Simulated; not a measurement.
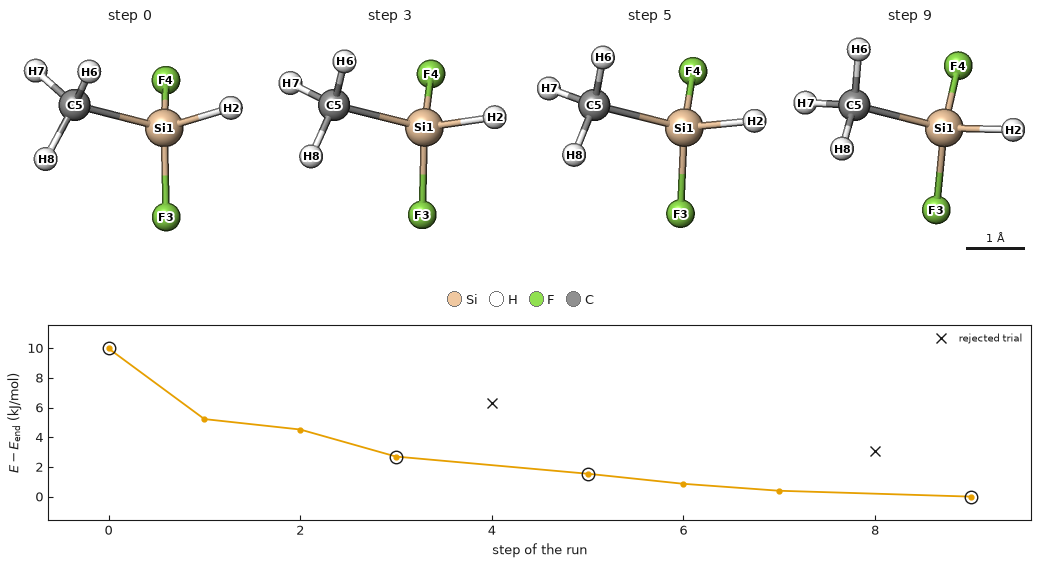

Frames of a relaxation of CH₄F₂Si, marked on the history of the run. The picture is a ball-and-stick view, seen at a tilt.

The run prepares the start of a later molecular dynamics calculation, from a guessed geometry.

The calculation used RKS B3LYP-D4/6-31G*. Settings: no spin polarisation; force threshold 0.02 eV/Å; at most 40 steps.

What happens along the run?

Answer. After 7 accepted moves (9 points after the start) the energy has fallen by 9.98 kJ/mol. The largest force component goes from 1.1 to 0.0063 eV/Å. The line search rejected the trial steps at points 4, 8 of the run, counted from 0. The largest moves after the best rigid fit, 0.59 Å, are those of H6 and H7. By element the largest moves are H 0.59 Å, F 0.41 Å, Si 0.03 Å, C 0.01 Å. Some distances before and after: Si1–H2 1.460 → 1.482 Å, Si1–F3 1.590 → 1.607 Å, C5–H6 1.110 → 1.096 Å, Si1–C5 1.869 → 1.856 Å. Bond angles that change, for instance: H2–Si1–C5 109.5° → 114.0°, F3–Si1–F4 109.5° → 107.0°. Among other motions, groups turn about Si1–C5 by about 50°. From step 0 to 3: H atoms move most (0.24 Å), energy −7.28 kJ/mol. From step 3 to 5: H atoms move most (0.10 Å), energy −1.16 kJ/mol. From step 5 to 9: H atoms move most (0.25 Å), energy −1.54 kJ/mol.

| step | E − E(0), kJ/mol | largest force component, eV/Å | note |
| --- | --- | --- | --- |
| 0 | 0.00 | 1.0750 |  |
| 1 | -4.75 | 0.5056 |  |
| 2 | -5.46 | 0.1608 |  |
| 3 | -7.28 | 0.2836 |  |
| 4 | -3.70 | 0.8877 | rejected |
| 5 | -8.43 | 0.0478 |  |
| 6 | -9.11 | 0.1820 |  |
| 7 | -9.58 | 0.2049 |  |
| 8 | -6.91 | 0.6269 | rejected |
| 9 | -9.98 | 0.0063 |  |

The B3LYP-D4/6-31G* relaxation behind this (8 atoms in its input) took 32 s on one thread of Arm Neoverse V1, with a peak memory of 0.14 GiB. Command: `dft run input.yaml --threads 1 --pin off --max-ram 2048MiB --backend cpu --events-out ev --progress --plain --runs-dir out`. The host was shared, so the time is rough. The program was a development build.
